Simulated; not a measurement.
Run report: SiNH₇F₂, molecular dynamics (part 1 of 3)

The run: molecular dynamics of SiNH₇F₂. Method and program: UKS B3LYP-D4/STO-3G.

It belongs to a series of runs on one base structure; here: dynamics from the start. Figures and captions count atoms from 1; the log counts them from 0 in places.

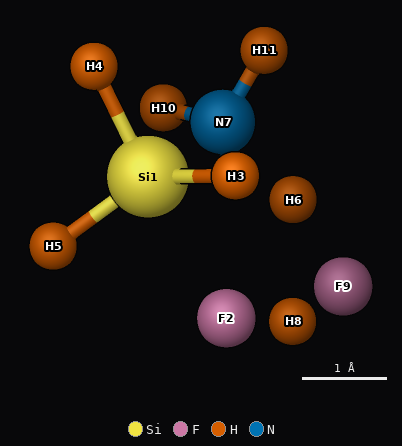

**Figure 1.** The structure as given in the input (ball-and-stick view, seen at a tilt; atoms are numbered from 1 in the order of the input).

The input:
```yaml
crystal:
  periodic: [false, false, false]
  atoms:
    - { symbol: Si, position_ang: [-0.8872, -0.7108, -0.6424] }
    - { symbol: F, position_ang: [0.6624, 0.2125, -1.515] }
    - { symbol: H, position_ang: [-0.0379, -1.8601, -0.9087] }
    - { symbol: H, position_ang: [-1.9971, -1.3241, 0.1435] }
    - { symbol: H, position_ang: [-1.5931, 0.2908, -1.4213] }
    - { symbol: H, position_ang: [1.0858, 0.7873, 0.7804] }
    - { symbol: "N", position_ang: [-0.0873, 0.228, 1.082] }
    - { symbol: H, position_ang: [1.5161, 0.7447, -0.866] }
    - { symbol: F, position_ang: [2.033, 1.1594, 0.132] }
    - { symbol: H, position_ang: [-0.7296, 0.9325, 1.4079] }
    - { symbol: H, position_ang: [0.0349, -0.4603, 1.8075] }
magnetization:
  spin_polarized: true
basis:
  gaussian: { orbitals: STO-3G }
hamiltonian:
  xc: b3lyp
  dispersion: d4
md:
  timestep: 0.5
  n_steps: 150
  ensemble: nve
  temperature: 100.0
  initial_velocities: maxwell_boltzmann
  seed: 355410
```

Run on 1 thread of Arm Neoverse V2, 24 GiB of memory available, shared host.

Launch command:
```bash
dft run input.yaml --threads 1 --pin off --max-ram 2048MiB --backend cpu --events-out ev --progress --plain --runs-dir out
```

The program's output:
```
Engine: dft, aarch64-unknown-linux-gnu
Functional definition: B3LYP
  parameter a0 = 0.2
  parameter ax = 0.72
  parameter ac = 0.81
  exchange = (1 - a0 - ax)*slater_x + ax*b88_x + a0*exact_x
  correlation = (1 - ac)*vwn_rpa_c + ac*lyp_c
436 factors; integrals over basis functions are off by at most 1.0e-5 eV
mean field evaluation 1: about -14721.6533 eV, gradient 1.6e1 eV
mean field evaluation 2: about -14722.2665 eV, gradient 1.3e1 eV
mean field evaluation 4: about -14723.4476 eV, gradient 4.9e-1 eV
mean field evaluation 8: about -14723.4310 eV, gradient 1.6e-2 eV
mean field -14723.43104352 eV, -541.0761109492 hartree, gradient 3.7e-5 eV, S^2 0.000000; 0 other end points of the search recorded, 0 dependent functions left out
the calculation of the forces begins
reference -14723.43122106 eV, -541.0761174737 hartree; 23, 23 occupied and 8, 8 virtual orbitals, 436 factors
md step     0: t =     0.00 fs  T =   100.0 K  F+E_penalty+E_count = -14723.69040837 eV  E_kin = 0.116334 eV  conserved = -14723.57407437 eV  (23 SCF iters)
these checks for a lower state are left out or cut short: starts, cluster_reference, orbital_swaps, neighbouring_geometries, increment
436 factors; integrals over basis functions are off by at most 9.9e-6 eV
mean field evaluation 16: about -14723.4377 eV, gradient 7.3e-4 eV
mean field -14723.43765735 eV, -541.0763540030 hartree, gradient 1.1e-5 eV, S^2 0.000000; 0 other end points of the search recorded, 0 dependent functions left out
the calculation of the forces begins
reference -14723.43783486 eV, -541.0763605265 hartree; 23, 23 occupied and 8, 8 virtual orbitals, 436 factors
md step     1: t =     0.50 fs  T =   105.8 K  F+E_penalty+E_count = -14723.69706797 eV  E_kin = 0.123138 eV  conserved = -14723.57393015 eV  (22 SCF iters)
[... from here on the SCF iterations and repeated set-up lines of each step are left out, up to the last step ...]
md step     2: t =     1.00 fs  T =   140.8 K  F+E_penalty+E_count = -14723.73863356 eV  E_kin = 0.163853 eV  conserved = -14723.57478069 eV  (22 SCF iters)
md step     3: t =     1.50 fs  T =   194.2 K  F+E_penalty+E_count = -14723.80207153 eV  E_kin = 0.225965 eV  conserved = -14723.57610658 eV  (27 SCF iters)
md step     4: t =     2.00 fs  T =   249.0 K  F+E_penalty+E_count = -14723.86682002 eV  E_kin = 0.289652 eV  conserved = -14723.57716753 eV  (27 SCF iters)
md step     5: t =     2.50 fs  T =   290.9 K  F+E_penalty+E_count = -14723.91590002 eV  E_kin = 0.338368 eV  conserved = -14723.57753153 eV  (26 SCF iters)
md step     6: t =     3.00 fs  T =   314.2 K  F+E_penalty+E_count = -14723.94279055 eV  E_kin = 0.365568 eV  conserved = -14723.57722217 eV  (27 SCF iters)
md step     7: t =     3.50 fs  T =   322.3 K  F+E_penalty+E_count = -14723.95152243 eV  E_kin = 0.374988 eV  conserved = -14723.57653441 eV  (27 SCF iters)
md step     8: t =     4.00 fs  T =   323.7 K  F+E_penalty+E_count = -14723.95239738 eV  E_kin = 0.376597 eV  conserved = -14723.57580083 eV  (27 SCF iters)
md step     9: t =     4.50 fs  T =   328.0 K  F+E_penalty+E_count = -14723.95683730 eV  E_kin = 0.381577 eV  conserved = -14723.57526013 eV  (27 SCF iters)
md step    10: t =     5.00 fs  T =   342.5 K  F+E_penalty+E_count = -14723.97349709 eV  E_kin = 0.398465 eV  conserved = -14723.57503187 eV  (27 SCF iters, 3 dispersion substeps)
md step    11: t =     5.50 fs  T =   370.5 K  F+E_penalty+E_count = -14724.00620130 eV  E_kin = 0.431062 eV  conserved = -14723.57513973 eV  (28 SCF iters, 3 dispersion substeps)
md step    12: t =     6.00 fs  T =   410.8 K  F+E_penalty+E_count = -14724.05344946 eV  E_kin = 0.477908 eV  conserved = -14723.57554173 eV  (28 SCF iters, 3 dispersion substeps)
md step    13: t =     6.50 fs  T =   458.1 K  F+E_penalty+E_count = -14724.10907472 eV  E_kin = 0.532931 eV  conserved = -14723.57614399 eV  (28 SCF iters, 3 dispersion substeps)
md step    14: t =     7.00 fs  T =   504.6 K  F+E_penalty+E_count = -14724.16384915 eV  E_kin = 0.587060 eV  conserved = -14723.57678889 eV  (28 SCF iters, 3 dispersion substeps)
md step    15: t =     7.50 fs  T =   542.3 K  F+E_penalty+E_count = -14724.20814762 eV  E_kin = 0.630908 eV  conserved = -14723.57723930 eV  (28 SCF iters, 3 dispersion substeps)
md step    16: t =     8.00 fs  T =   566.1 K  F+E_penalty+E_count = -14724.23575689 eV  E_kin = 0.658538 eV  conserved = -14723.57721935 eV  (28 SCF iters, 3 dispersion substeps)
md step    17: t =     8.50 fs  T =   577.1 K  F+E_penalty+E_count = -14724.24798016 eV  E_kin = 0.671392 eV  conserved = -14723.57658843 eV  (23 SCF iters, 3 dispersion substeps)
md step    18: t =     9.00 fs  T =   584.4 K  F+E_penalty+E_count = -14724.25537731 eV  E_kin = 0.679804 eV  conserved = -14723.57557372 eV  (26 SCF iters, 3 dispersion substeps)
md step    19: t =     9.50 fs  T =   600.9 K  F+E_penalty+E_count = -14724.27386002 eV  E_kin = 0.699053 eV  conserved = -14723.57480687 eV  (26 SCF iters, 3 dispersion substeps)
md step    20: t =    10.00 fs  T =   636.2 K  F+E_penalty+E_count = -14724.31508877 eV  E_kin = 0.740170 eV  conserved = -14723.57491872 eV  (25 SCF iters, 3 dispersion substeps)
md step    21: t =    10.50 fs  T =   688.8 K  F+E_penalty+E_count = -14724.37725093 eV  E_kin = 0.801282 eV  conserved = -14723.57596941 eV  (25 SCF iters, 3 dispersion substeps)
md step    22: t =    11.00 fs  T =   745.2 K  F+E_penalty+E_count = -14724.44427801 eV  E_kin = 0.866932 eV  conserved = -14723.57734618 eV  (27 SCF iters, 3 dispersion substeps)
md step    23: t =    11.50 fs  T =   787.9 K  F+E_penalty+E_count = -14724.49490024 eV  E_kin = 0.916631 eV  conserved = -14723.57826933 eV  (26 SCF iters, 3 dispersion substeps)
md step    24: t =    12.00 fs  T =   804.6 K  F+E_penalty+E_count = -14724.51434872 eV  E_kin = 0.936001 eV  conserved = -14723.57834795 eV  (26 SCF iters, 3 dispersion substeps)
md step    25: t =    12.50 fs  T =   793.3 K  F+E_penalty+E_count = -14724.50057754 eV  E_kin = 0.922874 eV  conserved = -14723.57770333 eV  (27 SCF iters, 3 dispersion substeps)
md step    26: t =    13.00 fs  T =   761.7 K  F+E_penalty+E_count = -14724.46286587 eV  E_kin = 0.886136 eV  conserved = -14723.57672969 eV  (27 SCF iters, 3 dispersion substeps)
md step    27: t =    13.50 fs  T =   722.2 K  F+E_penalty+E_count = -14724.41599893 eV  E_kin = 0.840176 eV  conserved = -14723.57582272 eV  (27 SCF iters, 3 dispersion substeps)
md step    28: t =    14.00 fs  T =   686.7 K  F+E_penalty+E_count = -14724.37412539 eV  E_kin = 0.798888 eV  conserved = -14723.57523745 eV  (26 SCF iters, 3 dispersion substeps)
md step    29: t =    14.50 fs  T =   663.2 K  F+E_penalty+E_count = -14724.34660280 eV  E_kin = 0.771532 eV  conserved = -14723.57507072 eV  (26 SCF iters, 3 dispersion substeps)
md step    30: t =    15.00 fs  T =   654.1 K  F+E_penalty+E_count = -14724.33621795 eV  E_kin = 0.760900 eV  conserved = -14723.57531785 eV  (26 SCF iters, 3 dispersion substeps)
md step    31: t =    15.50 fs  T =   656.1 K  F+E_penalty+E_count = -14724.33916311 eV  E_kin = 0.763256 eV  conserved = -14723.57590749 eV  (26 SCF iters, 3 dispersion substeps)
md step    32: t =    16.00 fs  T =   661.5 K  F+E_penalty+E_count = -14724.34622826 eV  E_kin = 0.769524 eV  conserved = -14723.57670430 eV  (25 SCF iters, 3 dispersion substeps)
md step    33: t =    16.50 fs  T =   659.9 K  F+E_penalty+E_count = -14724.34514051 eV  E_kin = 0.767659 eV  conserved = -14723.57748130 eV  (26 SCF iters, 3 dispersion substeps)
md step    34: t =    17.00 fs  T =   641.6 K  F+E_penalty+E_count = -14724.32432577 eV  E_kin = 0.746405 eV  conserved = -14723.57792046 eV  (26 SCF iters, 3 dispersion substeps)
md step    35: t =    17.50 fs  T =   601.9 K  F+E_penalty+E_count = -14724.27791345 eV  E_kin = 0.700206 eV  conserved = -14723.57770764 eV  (22 SCF iters, 3 dispersion substeps)
md step    36: t =    18.00 fs  T =   544.6 K  F+E_penalty+E_count = -14724.21033254 eV  E_kin = 0.633570 eV  conserved = -14723.57676233 eV  (26 SCF iters, 3 dispersion substeps)
md step    37: t =    18.50 fs  T =   482.7 K  F+E_penalty+E_count = -14724.13705656 eV  E_kin = 0.561593 eV  conserved = -14723.57546398 eV  (25 SCF iters, 3 dispersion substeps)
md step    38: t =    19.00 fs  T =   433.1 K  F+E_penalty+E_count = -14724.07842382 eV  E_kin = 0.503849 eV  conserved = -14723.57457468 eV  (25 SCF iters, 3 dispersion substeps)
md step    39: t =    19.50 fs  T =   407.0 K  F+E_penalty+E_count = -14724.04816721 eV  E_kin = 0.473474 eV  conserved = -14723.57469306 eV  (25 SCF iters, 3 dispersion substeps)
md step    40: t =    20.00 fs  T =   403.1 K  F+E_penalty+E_count = -14724.04465069 eV  E_kin = 0.468948 eV  conserved = -14723.57570278 eV  (25 SCF iters, 3 dispersion substeps)
md step    41: t =    20.50 fs  T =   408.9 K  F+E_penalty+E_count = -14724.05259679 eV  E_kin = 0.475736 eV  conserved = -14723.57686071 eV  (25 SCF iters, 3 dispersion substeps)
md step    42: t =    21.00 fs  T =   409.7 K  F+E_penalty+E_count = -14724.05402951 eV  E_kin = 0.476586 eV  conserved = -14723.57744327 eV  (25 SCF iters, 3 dispersion substeps)
md step    43: t =    21.50 fs  T =   397.1 K  F+E_penalty+E_count = -14724.03923301 eV  E_kin = 0.461996 eV  conserved = -14723.57723702 eV  (25 SCF iters, 3 dispersion substeps)
md step    44: t =    22.00 fs  T =   373.0 K  F+E_penalty+E_count = -14724.01045628 eV  E_kin = 0.433961 eV  conserved = -14723.57649488 eV  (25 SCF iters, 3 dispersion substeps)
md step    45: t =    22.50 fs  T =   346.3 K  F+E_penalty+E_count = -14723.97851015 eV  E_kin = 0.402887 eV  conserved = -14723.57562358 eV  (25 SCF iters, 3 dispersion substeps)
md step    46: t =    23.00 fs  T =   328.1 K  F+E_penalty+E_count = -14723.95662888 eV  E_kin = 0.381679 eV  conserved = -14723.57494963 eV  (25 SCF iters, 3 dispersion substeps)
md step    47: t =    23.50 fs  T =   327.2 K  F+E_penalty+E_count = -14723.95526378 eV  E_kin = 0.380617 eV  conserved = -14723.57464654 eV  (26 SCF iters, 3 dispersion substeps)
md step    48: t =    24.00 fs  T =   347.6 K  F+E_penalty+E_count = -14723.97911182 eV  E_kin = 0.404338 eV  conserved = -14723.57477410 eV  (26 SCF iters, 3 dispersion substeps)
md step    49: t =    24.50 fs  T =   387.5 K  F+E_penalty+E_count = -14724.02605601 eV  E_kin = 0.450744 eV  conserved = -14723.57531229 eV  (26 SCF iters, 3 dispersion substeps)
md step    50: t =    25.00 fs  T =   439.5 K  F+E_penalty+E_count = -14724.08745574 eV  E_kin = 0.511277 eV  conserved = -14723.57617830 eV  (26 SCF iters, 3 dispersion substeps)
md step    51: t =    25.50 fs  T =   492.1 K  F+E_penalty+E_count = -14724.14962425 eV  E_kin = 0.572433 eV  conserved = -14723.57719150 eV  (26 SCF iters, 3 dispersion substeps)
md step    52: t =    26.00 fs  T =   532.0 K  F+E_penalty+E_count = -14724.19694913 eV  E_kin = 0.618919 eV  conserved = -14723.57803021 eV  (26 SCF iters, 3 dispersion substeps)
md step    53: t =    26.50 fs  T =   549.1 K  F+E_penalty+E_count = -14724.21707503 eV  E_kin = 0.638797 eV  conserved = -14723.57827810 eV  (23 SCF iters, 3 dispersion substeps)
md step    54: t =    27.00 fs  T =   541.2 K  F+E_penalty+E_count = -14724.20719708 eV  E_kin = 0.629554 eV  conserved = -14723.57764280 eV  (26 SCF iters, 3 dispersion substeps)
md step    55: t =    27.50 fs  T =   517.3 K  F+E_penalty+E_count = -14724.17804693 eV  E_kin = 0.601762 eV  conserved = -14723.57628481 eV  (26 SCF iters, 3 dispersion substeps)
md step    56: t =    28.00 fs  T =   495.1 K  F+E_penalty+E_count = -14724.15086697 eV  E_kin = 0.575925 eV  conserved = -14723.57494209 eV  (26 SCF iters, 3 dispersion substeps)
md step    57: t =    28.50 fs  T =   491.3 K  F+E_penalty+E_count = -14724.14607705 eV  E_kin = 0.571576 eV  conserved = -14723.57450081 eV  (26 SCF iters, 3 dispersion substeps)
md step    58: t =    29.00 fs  T =   511.4 K  F+E_penalty+E_count = -14724.17019764 eV  E_kin = 0.594951 eV  conserved = -14723.57524670 eV  (25 SCF iters, 3 dispersion substeps)
md step    59: t =    29.50 fs  T =   545.9 K  F+E_penalty+E_count = -14724.21170531 eV  E_kin = 0.635107 eV  conserved = -14723.57659819 eV  (25 SCF iters, 3 dispersion substeps)
md step    60: t =    30.00 fs  T =   577.5 K  F+E_penalty+E_count = -14724.24951872 eV  E_kin = 0.671865 eV  conserved = -14723.57765415 eV  (25 SCF iters, 3 dispersion substeps)
md step    61: t =    30.50 fs  T =   591.9 K  F+E_penalty+E_count = -14724.26645800 eV  E_kin = 0.688562 eV  conserved = -14723.57789628 eV  (25 SCF iters, 3 dispersion substeps)
md step    62: t =    31.00 fs  T =   584.6 K  F+E_penalty+E_count = -14724.25751032 eV  E_kin = 0.680138 eV  conserved = -14723.57737195 eV  (25 SCF iters, 3 dispersion substeps)
md step    63: t =    31.50 fs  T =   561.5 K  F+E_penalty+E_count = -14724.22966230 eV  E_kin = 0.653210 eV  conserved = -14723.57645216 eV  (25 SCF iters, 3 dispersion substeps)
md step    64: t =    32.00 fs  T =   533.8 K  F+E_penalty+E_count = -14724.19654071 eV  E_kin = 0.621011 eV  conserved = -14723.57552976 eV  (25 SCF iters, 3 dispersion substeps)
md step    65: t =    32.50 fs  T =   513.5 K  F+E_penalty+E_count = -14724.17228123 eV  E_kin = 0.597400 eV  conserved = -14723.57488152 eV  (26 SCF iters, 3 dispersion substeps)
md step    66: t =    33.00 fs  T =   509.2 K  F+E_penalty+E_count = -14724.16697193 eV  E_kin = 0.592317 eV  conserved = -14723.57465521 eV  (25 SCF iters, 3 dispersion substeps)
md step    67: t =    33.50 fs  T =   523.7 K  F+E_penalty+E_count = -14724.18410270 eV  E_kin = 0.609204 eV  conserved = -14723.57489919 eV  (26 SCF iters, 3 dispersion substeps)
md step    68: t =    34.00 fs  T =   553.7 K  F+E_penalty+E_count = -14724.21972123 eV  E_kin = 0.644149 eV  conserved = -14723.57557263 eV  (25 SCF iters, 3 dispersion substeps)
md step    69: t =    34.50 fs  T =   590.2 K  F+E_penalty+E_count = -14724.26315106 eV  E_kin = 0.686620 eV  conserved = -14723.57653069 eV  (25 SCF iters, 3 dispersion substeps)
md step    70: t =    35.00 fs  T =   620.6 K  F+E_penalty+E_count = -14724.29947269 eV  E_kin = 0.721973 eV  conserved = -14723.57749967 eV  (25 SCF iters, 3 dispersion substeps)
md step    71: t =    35.50 fs  T =   632.6 K  F+E_penalty+E_count = -14724.31402395 eV  E_kin = 0.735935 eV  conserved = -14723.57808943 eV  (25 SCF iters, 3 dispersion substeps)
md step    72: t =    36.00 fs  T =   619.4 K  F+E_penalty+E_count = -14724.29849284 eV  E_kin = 0.720571 eV  conserved = -14723.57792194 eV  (24 SCF iters, 3 dispersion substeps)
md step    73: t =    36.50 fs  T =   584.2 K  F+E_penalty+E_count = -14724.25647899 eV  E_kin = 0.679582 eV  conserved = -14723.57689723 eV  (25 SCF iters, 3 dispersion substeps)
md step    74: t =    37.00 fs  T =   540.7 K  F+E_penalty+E_count = -14724.20450316 eV  E_kin = 0.629054 eV  conserved = -14723.57544902 eV  (25 SCF iters, 3 dispersion substeps)
md step    75: t =    37.50 fs  T =   507.6 K  F+E_penalty+E_count = -14724.16496514 eV  E_kin = 0.590513 eV  conserved = -14723.57445253 eV  (25 SCF iters, 3 dispersion substeps)
md step    76: t =    38.00 fs  T =   497.2 K  F+E_penalty+E_count = -14724.15298691 eV  E_kin = 0.578391 eV  conserved = -14723.57459594 eV  (26 SCF iters, 3 dispersion substeps)
md step    77: t =    38.50 fs  T =   507.7 K  F+E_penalty+E_count = -14724.16634612 eV  E_kin = 0.590592 eV  conserved = -14723.57575419 eV  (26 SCF iters, 3 dispersion substeps)
md step    78: t =    39.00 fs  T =   524.5 K  F+E_penalty+E_count = -14724.18731307 eV  E_kin = 0.610214 eV  conserved = -14723.57709882 eV  (25 SCF iters, 3 dispersion substeps)
md step    79: t =    39.50 fs  T =   530.4 K  F+E_penalty+E_count = -14724.19483471 eV  E_kin = 0.617013 eV  conserved = -14723.57782182 eV  (27 SCF iters, 3 dispersion substeps)
md step    80: t =    40.00 fs  T =   515.0 K  F+E_penalty+E_count = -14724.17681095 eV  E_kin = 0.599150 eV  conserved = -14723.57766097 eV  (26 SCF iters, 3 dispersion substeps)
md step    81: t =    40.50 fs  T =   479.4 K  F+E_penalty+E_count = -14724.13459309 eV  E_kin = 0.557735 eV  conserved = -14723.57685796 eV  (27 SCF iters, 3 dispersion substeps)
md step    82: t =    41.00 fs  T =   433.2 K  F+E_penalty+E_count = -14724.07979169 eV  E_kin = 0.503952 eV  conserved = -14723.57583943 eV  (26 SCF iters, 3 dispersion substeps)
md step    83: t =    41.50 fs  T =   389.3 K  F+E_penalty+E_count = -14724.02786343 eV  E_kin = 0.452892 eV  conserved = -14723.57497170 eV  (25 SCF iters, 3 dispersion substeps)
md step    84: t =    42.00 fs  T =   359.2 K  F+E_penalty+E_count = -14723.99230004 eV  E_kin = 0.417827 eV  conserved = -14723.57447277 eV  (26 SCF iters, 3 dispersion substeps)
md step    85: t =    42.50 fs  T =   349.5 K  F+E_penalty+E_count = -14723.98096065 eV  E_kin = 0.406531 eV  conserved = -14723.57442987 eV  (26 SCF iters, 3 dispersion substeps)
md step    86: t =    43.00 fs  T =   360.8 K  F+E_penalty+E_count = -14723.99451116 eV  E_kin = 0.419678 eV  conserved = -14723.57483281 eV  (26 SCF iters, 3 dispersion substeps)
```

The B3LYP-D4/STO-3G dynamics run behind this (11 atoms in its input) needed 5.6 min on one thread of Arm Neoverse V2. The machine was shared, so the time is rough. The program was a development build.
